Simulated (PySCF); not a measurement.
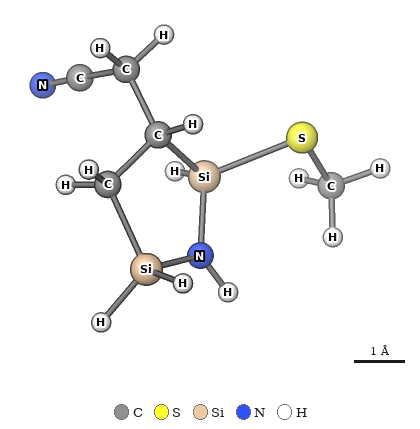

Fig. 1: The structure as given in the input (ball-and-stick view, seen at a tilt).

# NMR shielding calculation, with input and output: C₅H₁₂N₂SSi₂

The run: NMR shielding calculation of C₅H₁₂N₂SSi₂. Method and program: GIAO PBE0/6-31G* NMR shielding, non-relativistic, gas phase (PySCF 2.14.0).

The geometry comes from this level: GFN2-xTB. Figures and captions count atoms from 1; the log counts them from 0 in places.

## Input file
```
{"job": {"xc": "PBE0", "basis": "6-31G*", "kind": "nmr", "pop": false}, "charge": 0, "multiplicity": 1}
C      3.407885     1.053792    -0.884124
S      1.823886     1.828656    -0.451944
Si     0.637045     0.047918    -0.278364
N      0.972593    -0.888324     1.130494
Si    -0.386077    -1.332325     2.127341
C     -1.724931    -0.660487     0.958964
C     -1.148810     0.513184     0.164628
C     -2.022322     0.874197    -1.043021
C     -2.108237    -0.217153    -1.974383
N     -2.173467    -1.097502    -2.701956
H      4.111438     1.855590    -1.080159
H      3.283674     0.441390    -1.771270
H      3.755040     0.450646    -0.051610
H      0.816164    -0.719406    -1.510355
H      1.904385    -1.165460     1.384355
H     -0.328886    -0.627322     3.411528
H     -0.416241    -2.783460     2.300080
H     -2.637761    -0.365419     1.479755
H     -2.008532    -1.448959     0.257556
H     -1.125873     1.393988     0.815296
H     -3.039086     1.125560    -0.719998
H     -1.602299     1.740282    -1.563662
```

The first line tells a small driver script what to run in PySCF; the rest is the geometry in Å.

Hardware: 1 CPU thread, shared host.

Command:
```bash
OMP_NUM_THREADS=1 python <driver script> task.json out
```

## The program's output
```
coarse grid: 19872 points
cycle   1  E = -1283.7013771699  dE =  1.227e+00  |g| = 6.498e-01  |ddm| = 4.507e+00
cycle   2  E = -1283.5427409317  dE =  1.586e-01  |g| = 1.067e+00  |ddm| = 1.653e+00
cycle   3  E = -1283.7957445874  dE = -2.530e-01  |g| = 2.176e-01  |ddm| = 1.065e+00
cycle   4  E = -1283.8059602150  dE = -1.022e-02  |g| = 6.616e-02  |ddm| = 2.256e-01
cycle   5  E = -1283.8068690232  dE = -9.088e-04  |g| = 2.022e-02  |ddm| = 7.997e-02
cycle   6  E = -1283.8069759191  dE = -1.069e-04  |g| = 4.474e-03  |ddm| = 2.839e-02
cycle   7  E = -1283.8069808710  dE = -4.952e-06  |g| = 1.128e-03  |ddm| = 5.844e-03
final grid: 178088 points
cycle   8  E = -1283.6944411804  dE = -3.279e-05  |g| = 1.048e-02  |ddm| = 3.308e-02
cycle   9  E = -1283.6944219126  dE =  1.927e-05  |g| = 1.366e-02  |ddm| = 2.483e-02
cycle  10  E = -1283.6944704670  dE = -4.855e-05  |g| = 1.149e-03  |ddm| = 1.447e-02
cycle  11  E = -1283.6944707585  dE = -2.914e-07  |g| = 3.884e-04  |ddm| = 1.485e-03
cycle  12  E = -1283.6944707865  dE = -2.801e-08  |g| = 1.609e-04  |ddm| = 4.004e-04
cycle  13  E = -1283.6944707912  dE = -4.729e-09  |g| = 7.458e-05  |ddm| = 1.752e-04
cycle  14  E = -1283.6944707925  dE = -1.279e-09  |g| = 1.195e-05  |ddm| = 7.666e-05
cycle  15  E = -1283.6944707925  dE = -3.001e-11  |g| = 3.314e-06  |ddm| = 1.340e-05
```

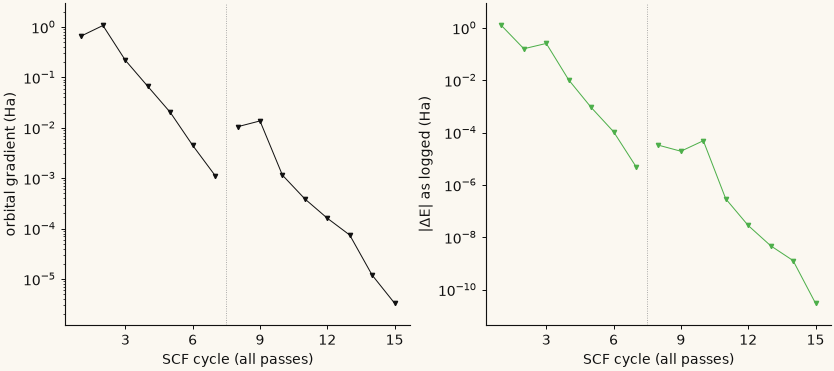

Fig. 2: Convergence of the self-consistent field: orbital gradient and size of the energy change against the SCF cycle. The dotted line marks the change from a coarse to the final integration grid. The first 7 cycles use a coarse grid, the final grid takes over at cycle 8, and the field converges after 15 cycles in all.

```
converged SCF energy = -1283.6944707925

GIAO shielding tensors (ppm)
atom      isotropic    diamagn.    paramagn.     s11        s22        s33       span
  0 C      184.745     253.028     -68.283    174.692    179.326    200.217     25.525
  1 S      688.158    1059.437    -371.279    633.142    667.238    764.094    130.951
  2 Si     387.374     884.231    -496.857    337.264    403.313    421.546     84.282
  3 N      244.685     323.160     -78.475    224.016    232.993    277.045     53.028
  4 Si     419.226     883.640    -464.414    384.175    412.789    460.714     76.538
  5 C      182.692     249.247     -66.555    164.738    182.986    200.351     35.613
  6 C      173.821     249.137     -75.316    164.439    175.137    181.887     17.448
  7 C      176.497     246.904     -70.407    162.796    177.882    188.814     26.018
  8 C       87.578     257.127    -169.549    -17.075     -9.605    289.416    306.491
  9 N        3.906     344.836    -340.931   -149.505   -140.331    301.553    451.057
 10 H       30.245      29.781       0.463     24.421     27.172     39.141     14.720
 11 H       30.351      30.644      -0.292     24.873     28.704     37.477     12.605
 12 H       30.451      31.046      -0.595     23.909     29.733     37.712     13.803
 13 H       26.409      34.153      -7.744     23.243     25.152     30.830      7.587
 14 H       32.457      31.439       1.018     22.933     30.093     44.346     21.412
 15 H       27.089      30.314      -3.225     23.217     24.433     33.618     10.400
 16 H       27.125      30.023      -2.898     23.521     24.458     33.396      9.875
 17 H       31.345      30.280       1.066     26.373     28.407     39.256     12.882
 18 H       30.662      32.574      -1.912     25.791     30.102     36.094     10.303
 19 H       30.901      32.638      -1.737     28.262     28.425     36.017      7.756
 20 H       30.022      27.048       2.974     25.262     28.288     36.516     11.254
 21 H       29.758      28.302       1.456     25.009     28.828     35.438     10.429
```

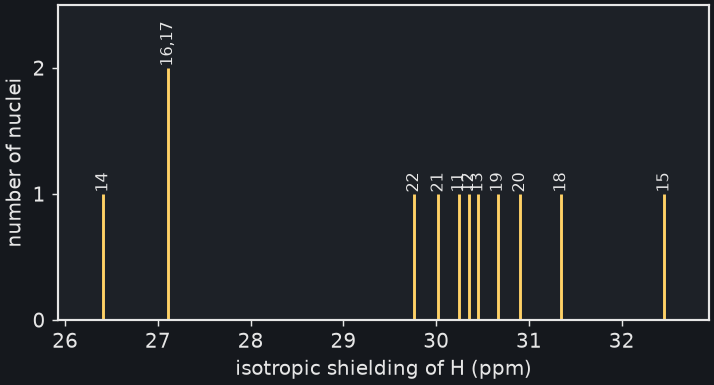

Fig. 3: Isotropic shieldings of the hydrogen nuclei in this fixed geometry, labelled by atom number; shielding grows to the right, so chemical shift grows to the left. The least shielded is H14 (26.4 ppm), the most shielded H15 (32.5 ppm).

## Key numbers

```csv
quantity,value
outcome,converged
total energy,−1283.694471 hartree
HOMO,−6.76 eV
LUMO,0.25 eV
dipole moment,3.04 D
"isotropic shielding, C",87.6 to 184.7 ppm
"isotropic shielding, S",688.2 ppm
"isotropic shielding, Si",387.4 to 419.2 ppm
"isotropic shielding, N",3.9 to 244.7 ppm
"isotropic shielding, H",26.4 to 32.5 ppm
wall time,37 s
peak memory,0.93 GiB
```

Hardware used: one thread of Arm Neoverse V1. The machine was shared with other jobs.
